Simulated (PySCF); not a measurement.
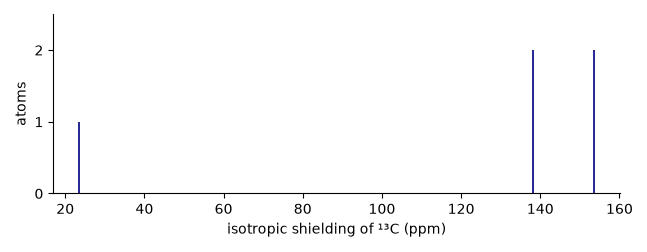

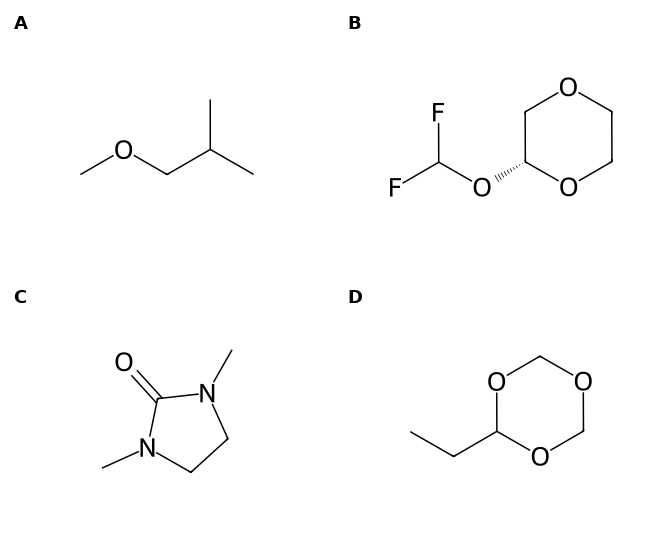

The sticks are computed shieldings of one of the molecules, for one fixed geometry (PBE0-D3(BJ)/def2-SVP) with near-equal lines merged to their mean. Low shielding means a high chemical shift. Method: GIAO PBE0/pcSseg-1 NMR shielding, non-relativistic, gas phase (PySCF 2.14.0).

> Match the spectrum to a structure.

C, `CN1CCN(C)C1=O`. Its 5 C atoms give lines at 23.5, 138.2 (2 atoms), 153.5 (2 atoms) ppm.

Run times: 4 timed runs behind this (PBE0/pcSseg-1 NMR shielding; inputs of 18 atoms) took 18 to 34 s of wall time each, on one thread (processor not recorded).
